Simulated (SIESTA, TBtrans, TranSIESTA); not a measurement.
# Transport through Rh chain with one bond drawn out by 2.0 Å

Wanted: T(E) and the current-voltage curve of Rh chain with one bond drawn out by 2.0 Å. The current runs along the third cell vector; the first and last atoms are layers of the leads.

Calculated with SIESTA 5.4.2, TranSIESTA 5.4.2 and TBtrans 5.4.2; PBE, numerical atomic orbitals (SZP), PseudoDojo norm-conserving files converted to PSML; Green functions with half-infinite leads, in the first sound run; inputs show where later runs differ.

### Step 1. The structure

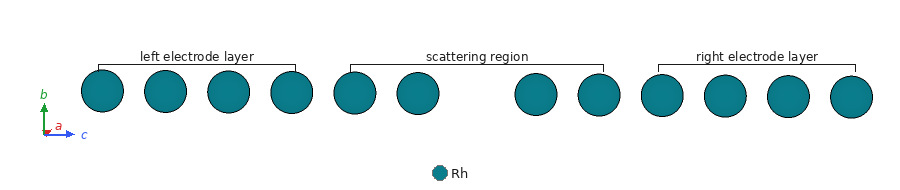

The cell as given, from the side, with the c axis across the page (rhodium blue).

The cell holds 12 atoms: 12 Rh. Its edges and angles: a = 9.000 Å, b = 9.000 Å, c = 29.600 Å, α = 90.0°, β = 90.0°, γ = 90.0°. Regions: left electrode layer, 4 atoms (4 Rh); scattering region, 4 atoms (4 Rh); right electrode layer, 4 atoms (4 Rh). Vacuum lies along a and b. The structure's axis is c.

As a file:

```
Rh
1.0
     9.00000    0.00000    0.00000
     0.00000    9.00000    0.00000
     0.00000    0.00000   29.60000
Rh
12
Direct
  0.50000 0.50000 0.03885
  0.50000 0.50000 0.11655
  0.50000 0.50000 0.19426
  0.50000 0.50000 0.27196
  0.50000 0.50000 0.34966
  0.50000 0.50000 0.42736
  0.50000 0.50000 0.57264
  0.50000 0.50000 0.65034
  0.50000 0.50000 0.72804
  0.50000 0.50000 0.80574
  0.50000 0.50000 0.88345
  0.50000 0.50000 0.96115
```

### Step 2. One principal layer of the lead

The half-infinite leads enter through self-energies, which come from the Hamiltonian of one bulk principal layer. This run also gives the lead's Fermi level, to which the junction is matched.

The input, ELEC.fdf:

```
SystemLabel ELEC
NumberOfAtoms 4
NumberOfSpecies 1
%block ChemicalSpeciesLabel
  1 45 Rh
%endblock ChemicalSpeciesLabel
LatticeConstant 1.0 Ang
%block LatticeVectors
  9.000000 0.000000 0.000000
  0.000000 9.000000 0.000000
  0.000000 0.000000 9.200000
%endblock LatticeVectors
AtomicCoordinatesFormat Ang
%block AtomicCoordinatesAndAtomicSpecies
  4.500000 4.500000 1.150000 1
  4.500000 4.500000 3.450000 1
  4.500000 4.500000 5.750000 1
  4.500000 4.500000 8.050000 1
%endblock AtomicCoordinatesAndAtomicSpecies
XC.Functional GGA
XC.Authors PBE
PAO.BasisSize SZP
PAO.EnergyShift 0.01 Ry
PAO.SplitNorm 0.15
Mesh.Cutoff 300 Ry
ElectronicTemperature 300 K
Spin non-polarized
MaxSCFIterations 200
SCF.MustConverge true
SCF.DM.Tolerance 0.0001
SCF.H.Tolerance 0.001 eV
SCF.Mixer.Method Pulay
SCF.Mixer.Weight 0.1
SCF.Mixer.History 10
WriteMullikenPop 1
%block kgrid.MonkhorstPack
  1 0 0 0.0
  0 1 0 0.0
  0 0 34 0.0
%endblock kgrid.MonkhorstPack
Diag.ParallelOverK true
TS.HS.Save true
TS.DE.Save true
```

Command:

```
$ OMP_NUM_THREADS=1 mpirun -n 4 siesta ELEC.fdf > main.lead.out
```

The program printed:

```text
[set-up: chosen lines alone; mixer, timer, moment and ruler lines and repeats of a warning are left out throughout]
                           *  WELCOME TO SIESTA  *
reinit: Reading from file ELEC.fdf
reinit: System Label: ELEC
Semicore shell(s) with  8 electrons included in the valence for Rh
%block PAO.Basis                 # Define Basis set
# WARNING: This information might be incomplete!
Rh                    5                    # Species label, number of l-shells
 n=4   0   1                         # n, l, Nzeta
   2.635
   1.000
 n=5   0   1                         # n, l, Nzeta
   7.297
   1.000
 n=4   1   1                         # n, l, Nzeta
   2.985
   1.000
 n=5   1   1                         # n, l, Nzeta
   7.297
   1.000
 n=4   2   1                         # n, l, Nzeta
   4.772
   1.000
%endblock PAO.Basis
siesta: System type = chain
initatomlists: Number of atoms, orbitals, and projectors:      4    52    72
redata: Spin configuration                          = none
redata: Mesh Cutoff                                 =   300.0000 Ry
redata: Max. number of SCF Iter                     =      200
Total number of electrons:    68.000000
siesta: k-grid: Number of k-points = 18
Attempting to read DM from file... Failed...
InitMesh: MESH = 96 x 96 x 96 = 884736
InitMesh: Mesh cutoff (required, used) =   300.000   300.932 Ry
[...]
iscf     Eharris(eV)        E_KS(eV)     FreeEng(eV)     dDmax    Ef(eV) dHmax(eV)
   scf:    1   -12718.629714   -12737.835293   -12737.893715  0.498222 -1.905804 10.948170
   scf:    2   -12743.845371   -12741.006280   -12741.062460  0.051953 -2.562595  8.049651
   scf:    3   -12746.381473   -12744.476828   -12744.531862  0.139848 -4.200187  1.199602
   scf:    4   -12744.527083   -12744.574499   -12744.633557  0.062582 -4.589480  1.012869
   scf:    5   -12743.729874   -12744.205109   -12744.258702  0.053767 -5.020767  2.549693
   scf:    6   -12744.428494   -12744.337123   -12744.397065  0.063965 -4.790051  2.242125
   scf:    7   -12744.764578   -12744.641156   -12744.701486  0.056756 -4.255800  0.051163
   scf:    8   -12744.641200   -12744.641190   -12744.701571  0.001589 -4.252039  0.043833
   scf:    9   -12744.641353   -12744.641287   -12744.701666  0.000692 -4.244091  0.015034
   scf:   10   -12744.641298   -12744.641293   -12744.701675  0.000157 -4.242442  0.009014
   scf:   11   -12744.641284   -12744.641290   -12744.701681  0.000357 -4.240520  0.002065
mix: Pulay -- inversion failed, > SVD [rank/size] 4 / 9
   scf:   12   -12744.641285   -12744.641288   -12744.701681  0.000088 -4.240057  0.000461
SCF Convergence by DM+H criterion
max |DM_out - DM_in|         :     0.0000884806
max |H_out - H_in|      (eV) :     0.0004612767
SCF cycle converged after 12 iterations
[...]
siesta: E_KS(eV) =           -12744.6413
[...]
Max    0.000000    constrained
[...]
siesta: Final energy (eV):
siesta:  Band Struct. =   -2058.248226
siesta:       Kinetic =    4284.103132
siesta:       Hartree =   10012.208257
siesta:         Edftu =       0.000000
siesta:       Eso     =       0.000000
siesta:    Ext. field =       0.000000
siesta:         Exch. =   -1939.211384
siesta:         Corr. =    -117.312962
siesta:     Bulk bias =       0.000000
siesta:   Exch.-corr. =   -2056.524347
siesta:  Ion-electron =  -24664.323920
siesta:       Ion-ion =    -320.104409
siesta:       Ekinion =       0.000000
siesta: D3 dispersion =       0.000000
siesta:         Total =  -12744.641288
siesta:         Fermi =      -4.240057
[...]
WARNING: BASIS_ENTHALPY and BASIS_HARRIS_ENTHALPY files are deprecated. They will be removed in future releases.
[...]
Mulliken Atomic Populations:
Atom #   charge [q] valence [e]  Species
     1    -0.000000   17.000000  Rh
     2    -0.000000   17.000000  Rh
     3     0.000000   17.000000  Rh
     4     0.000000   17.000000  Rh
--------------------
 Total    -0.000000
[...]
Job completed
Job completed
```

The job ended after 6.1 s (4 MPI ranks of Arm Neoverse N1, shared host; peak memory 0.7 GiB).

This step gave:

```
free energy                                    : -12744.7017 eV
Fermi energy                                   : -4.240 eV
orbitals                                       : 52
largest coupling past the next principal layer : 0 eV
```

SIESTA lists orbital radii in bohr. The longest on the lead's atoms, 7.30 bohr, is 3.86 Å, so two such orbitals overlap up to 7.72 Å; the nearest atoms of layers two apart are 11.50 Å apart. The projectors of the pseudopotentials let the Hamiltonian reach a little farther than the overlap.

A principal layer may touch only the next one. The stored Hamiltonian has no element past the next layer.

### Step 3. The junction at zero bias, case first run

This step: PBE, numerical atomic orbitals (SZP), PseudoDojo norm-conserving files converted to PSML; open system by non-equilibrium Green functions (TranSIESTA 5.4.2).

The scattering region is made self-consistent with the leads attached; the density comes from a contour in the complex plane, and the charge is free to flow in or out.

The input, DEV.fdf:

```
SystemLabel DEV
NumberOfAtoms 12
NumberOfSpecies 1
%block ChemicalSpeciesLabel
  1 45 Rh
%endblock ChemicalSpeciesLabel
LatticeConstant 1.0 Ang
%block LatticeVectors
  9.000000 0.000000 0.000000
  0.000000 9.000000 0.000000
  0.000000 0.000000 29.600000
%endblock LatticeVectors
AtomicCoordinatesFormat Ang
%block AtomicCoordinatesAndAtomicSpecies
  4.500000 4.500000 1.150000 1
  4.500000 4.500000 3.450000 1
  4.500000 4.500000 5.750000 1
  4.500000 4.500000 8.050000 1
  4.500000 4.500000 10.350000 1
  4.500000 4.500000 12.650000 1
  4.500000 4.500000 16.950000 1
  4.500000 4.500000 19.250000 1
  4.500000 4.500000 21.550000 1
  4.500000 4.500000 23.850000 1
  4.500000 4.500000 26.150000 1
  4.500000 4.500000 28.450000 1
%endblock AtomicCoordinatesAndAtomicSpecies
XC.Functional GGA
XC.Authors PBE
PAO.BasisSize SZP
PAO.EnergyShift 0.01 Ry
PAO.SplitNorm 0.15
Mesh.Cutoff 300 Ry
ElectronicTemperature 300 K
Spin non-polarized
MaxSCFIterations 200
SCF.MustConverge true
SCF.DM.Tolerance 0.002
SCF.H.Tolerance 0.03 eV
TS.SCF.DM.Tolerance 0.0001
TS.SCF.H.Tolerance 2.205e-04 Ry
SCF.Mixer.Method Pulay
SCF.Mixer.Weight 0.1
SCF.Mixer.History 10
WriteMullikenPop 1
%block kgrid.MonkhorstPack
  1 0 0 0.0
  0 1 0 0.0
  0 0 6 0.0
%endblock kgrid.MonkhorstPack
%block TS.Elecs
  Left
  Right
%endblock TS.Elecs
%block TS.Elec.Left
  HS ELEC.TSHS
  DM-init bulk
  chemical-potential Left
  semi-inf-direction -A3
  electrode-position 1
  bulk true
  Eta 0.0001 eV
  Out-of-core true
  tbt.Out-of-core false
%endblock TS.Elec.Left
%block TS.Elec.Right
  HS ELEC.TSHS
  DM-init bulk
  chemical-potential Right
  semi-inf-direction +A3
  electrode-position end -1
  bulk true
  Eta 0.0001 eV
  Out-of-core true
  tbt.Out-of-core false
%endblock TS.Elec.Right
%block TS.ChemPots
  Left
  Right
%endblock TS.ChemPots
%block TS.ChemPot.Left
  mu V/2
  contour.eq
    begin
      C-Left
      T-Left
    end
%endblock TS.ChemPot.Left
%block TS.Contour.C-Left
  part circle
  from -100.0 eV + V/2 to -10 kT + V/2
  points 40
  method g-legendre
%endblock TS.Contour.C-Left
%block TS.Contour.T-Left
  part tail
  from prev to inf
  points 10
  method g-fermi
%endblock TS.Contour.T-Left
%block TS.ChemPot.Right
  mu -V/2
  contour.eq
    begin
      C-Right
      T-Right
    end
%endblock TS.ChemPot.Right
%block TS.Contour.C-Right
  part circle
  from -100.0 eV - V/2 to -10 kT - V/2
  points 40
  method g-legendre
%endblock TS.Contour.C-Right
%block TS.Contour.T-Right
  part tail
  from prev to inf
  points 10
  method g-fermi
%endblock TS.Contour.T-Right
TS.Elecs.Neglect.Principal true
TS.Contours.Eq.Pole 2.5 eV
%block TS.Contours.nEq
  neq
%endblock TS.Contours.nEq
%block TS.Contour.nEq.neq
  part line
  from -|V|/2 - 5 kT to |V|/2 + 5 kT
  delta 0.02 eV
  method mid-rule
%endblock TS.Contour.nEq.neq
SaveElectrostaticPotential true
DM.UseSaveDM true
SolutionMethod transiesta
TS.Voltage 0 eV
TS.SCF.dQ.Converge false
TS.Contours.nEq.Eta 0.005 eV
```

Command:

```
$ OMP_NUM_THREADS=1 mpirun -n 4 siesta DEV.fdf > main.scf0.out
```

The program printed:

```text
[set-up: chosen lines alone; mixer, timer, moment and ruler lines and repeats of a warning are left out throughout]
                           *  WELCOME TO SIESTA  *
reinit: Reading from file DEV.fdf
reinit: System Label: DEV
Semicore shell(s) with  8 electrons included in the valence for Rh
# WARNING: This information might be incomplete!
siesta: System type = chain
initatomlists: Number of atoms, orbitals, and projectors:     12   156   216
redata: Spin configuration                          = none
redata: Mesh Cutoff                                 =   300.0000 Ry
redata: Max. number of SCF Iter                     =      200
Total number of electrons:   204.000000
siesta: k-grid: Number of k-points = 4
ts: Voltage                                         =    0.0000 Volts
ts: Electronic temperature                          =  300.000000 K
ts: Solution method                                 =    BTD
ts:           >> Electrodes <<
ts: >> Left
ts:   Semi-infinite direction for electrode         = negative wrt. E3
ts:   Chemical shift                                =    0.000000 eV
ts:   Electronic temperature                        =  300.000000 K
ts:   Bulk H, S in electrode region                 =    T
ts: >> Right
ts:   Semi-infinite direction for electrode         = positive wrt. E3
ts:   Chemical shift                                =    0.000000 eV
ts:   Electronic temperature                        =  300.000000 K
ts:   Bulk H, S in electrode region                 =    T
ts:            >> Residual contour <<
ts:    Number of poles                              =   16
ts:          >> Equilibrium contour <<
 Left principal cell is perfect!
 Right principal cell is perfect!
Attempting to read DM, EDM from TSDE file... Failed...
Attempting to read DM from file... Failed...
transiesta: Initialization run using siesta
InitMesh: MESH = 96 x 96 x 320 = 2949120
InitMesh: Mesh cutoff (required, used) =   300.000   314.456 Ry
[...]
iscf     Eharris(eV)        E_KS(eV)     FreeEng(eV)     dDmax    Ef(eV) dHmax(eV)
   scf:    1   -38149.651390   -38208.900651   -38209.060005  0.658322 -1.925198 12.068624
   scf:    2   -37519.870818   -37995.641352   -37995.758267  1.196399 -2.292418 95.676629
   scf:    3   -37800.175766   -37901.962583   -37902.094322  0.141236 -2.041574112.931244
   scf:    4   -36079.304049   -37726.157542   -37726.268361  1.463855 -3.621781107.069946
   scf:    5   -38031.345581   -37892.772801   -37892.907530  0.472905 -3.684632 93.188921
   scf:    6   -37853.249423   -37875.445066   -37875.599609  0.254775 -3.820584 94.125190
   scf:    7   -37770.818380   -37845.359139   -37845.466200  0.641172 -4.109448104.149582
   scf:    8   -37874.596676   -37860.078328   -37860.182514  0.030282 -4.101719102.340223
   scf:    9   -36593.400299   -37834.930728   -37835.011501  1.907662 -3.899221105.095627
   scf:   10   -38249.484935   -38167.420487   -38167.590244  1.391930 -4.368941 24.282251
   scf:   11   -38108.599951   -38186.152453   -38186.290273  0.507873 -4.540323 40.438630
   scf:   12   -37559.990938   -38038.229934   -38038.369276  1.359811 -4.151201 74.277861
[... 42 further cycles ...]
ts-scf:   10   -48322.482749   -48321.076119   -48321.076119  0.062606 -4.281704  1.835050
ts-q:         D        E1        C1        E2        C2         dQ
ts-q:    67.197    67.245     0.797    67.245     0.797  0.362E-01
ts-scf:   11   -48321.015870   -48321.121797   -48321.121797  0.035336 -4.281704  0.936869
ts-q:    67.099    67.245     0.797    67.245     0.798 -0.600E-01
ts-scf:   12   -48320.347149   -48320.762988   -48320.762988  0.022535 -4.281704  0.900119
ts-q:    67.107    67.245     0.797    67.245     0.797 -0.527E-01
ts-scf:   13   -48320.827161   -48320.807164   -48320.807164  0.013071 -4.281704  0.354147
ts-q:    67.121    67.245     0.797    67.245     0.797 -0.392E-01
ts-scf:   14   -48320.925894   -48320.865284   -48320.865284  0.002487 -4.281704  0.216662
ts-q:    67.141    67.245     0.797    67.245     0.797 -0.188E-01
ts-scf:   15   -48321.050646   -48320.957054   -48320.957054  0.005635 -4.281704  0.072479
ts-q:    67.134    67.245     0.797    67.245     0.797 -0.258E-01
ts-scf:   16   -48320.899458   -48320.929013   -48320.929013  0.001594 -4.281704  0.027957
ts-q:    67.136    67.245     0.797    67.245     0.797 -0.238E-01
ts-scf:   17   -48320.947984   -48320.938321   -48320.938321  0.000427 -4.281704  0.003337
ts-q:    67.136    67.245     0.797    67.245     0.797 -0.236E-01
ts-scf:   18   -48320.940673   -48320.939483   -48320.939483  0.000126 -4.281704  0.002015
ts-q:    67.136    67.245     0.797    67.245     0.797 -0.238E-01
ts-scf:   19   -48320.937084   -48320.938301   -48320.938301  0.000240 -4.281704  0.009289
ts-q:    67.136    67.245     0.797    67.245     0.797 -0.237E-01
ts-scf:   20   -48320.938610   -48320.938453   -48320.938453  0.000183 -4.281704  0.001635
ts-q:    67.136    67.245     0.797    67.245     0.797 -0.237E-01
ts-scf:   21   -48320.939097   -48320.938769   -48320.938769  0.000018 -4.281704  0.000561
SCF Convergence by DM+H criterion
max |DM_out - DM_in|         :     0.0000178538
max |H_out - H_in|      (eV) :     0.0005612874
     Q(TS) - Q(dev)          :    -0.0236743493
SCF cycle converged after 21 iterations
[...]
siesta: E_KS(eV) =           -38231.7680
[...]
Max    1.243624    constrained
[...]
Max    1.103625    constrained
[...]
transiesta: Charge distribution, target =    204.00000
Total charge                  [Q]  :    203.97633
Device                        [D]  :     67.13627
Left                          [E1] :    67.24546
Left                 / device [C1] :     0.79730
Right                         [E2] :    67.24546
Right                / device [C2] :     0.79730
Other                         [O]  :      0.75454
Excess charge                [dQ]  : -2.36743E-02
[...]
siesta: Final energy (eV):
siesta:  Band Struct. =   -6168.353140
siesta:       Kinetic =   12855.932399
siesta:       Hartree =   29895.186542
siesta:         Edftu =       0.000000
siesta:       Eso     =       0.000000
siesta:    Ext. field =       0.000000
siesta:         Exch. =   -5817.112807
siesta:         Corr. =    -351.371874
siesta:     Bulk bias =       0.000000
siesta:   Exch.-corr. =   -6168.484681
siesta:  Ion-electron =  -73708.999920
siesta:       Ion-ion =   -1105.402376
siesta:       Ekinion =       0.000000
siesta: D3 dispersion =       0.000000
siesta:         Total =  -38231.768036
ts:         E-dN  =       0.000000
ts:     Band Stru =   -2049.955773
ts:       Kinetic =    4294.186871
ts:      Ion-elec =  -75236.425124
ts:         Total =  -48320.938769
siesta:         Fermi =      -4.281704
siesta: Atomic forces (eV/Ang):
siesta:      1    0.000000    0.000000    0.008680
siesta:      2   -0.000000   -0.000000    0.022441
siesta:      3    0.000000    0.000000    0.027000
siesta:      4   -0.000000   -0.000000    1.243583
siesta:      5   -0.000000    0.000000   -0.318114
siesta:      6    0.000000    0.000000   -1.103574
siesta:      7   -0.000000   -0.000000    1.103625
siesta:      8    0.000000   -0.000000    0.318128
siesta:      9    0.000000    0.000000   -1.243624
siesta:     10    0.000000    0.000000   -0.027008
siesta:     11    0.000000    0.000000   -0.022449
siesta:     12   -0.000000   -0.000000   -0.008688
siesta: ----------------------------------------
siesta:    Tot    0.000000    0.000000   -0.000000
[...]
WARNING: BASIS_ENTHALPY and BASIS_HARRIS_ENTHALPY files are deprecated. They will be removed in future releases.
[...]
Mulliken Atomic Populations:
Atom #   charge [q] valence [e]  Species
     1    -0.000000   17.000000  Rh
     2    -0.000002   17.000002  Rh
     3    -0.000926   17.000926  Rh
     4    -0.020449   17.020449  Rh
     5    -0.107196   17.107196  Rh
     6     0.140403   16.859597  Rh
     7     0.140409   16.859591  Rh
     8    -0.107189   17.107189  Rh
     9    -0.020449   17.020449  Rh
    10    -0.000926   17.000926  Rh
    11    -0.000002   17.000002  Rh
    12     0.000000   17.000000  Rh
--------------------
 Total     0.023674
[...]
dhscf: Vacuum level (max, mean) =    0.082960   -0.073315 eV
[...]
Job completed
Job completed
```

It took 72 s on 4 MPI ranks; peak memory 1 GiB.

Numbers from this step:

```
orbitals                         : 156
excess charge of the open region : -0.0237 e
```

The open region is not held to a fixed charge; it ends 0.024 electron under neutrality, which is small. The largest force on an atom between the electrode layers and over 3 Å from them is 1.1 eV/Å, so this geometry lies well off its minimum at this level.

(Continued in part 2 of 4.)

[Logs are printed without paths, hosts, clocks, repeated set-up lines and the standing remarks that a program may print on its own settings, such as how far it seeks lower states.]

[Hosts, paths, dates, database ids (printed as entryN), source tags and the programs' standing remarks are cut or masked in the printed files.]

[The hand estimate by Mott's formula is printed only where it lies within 25 % of the full integral.]
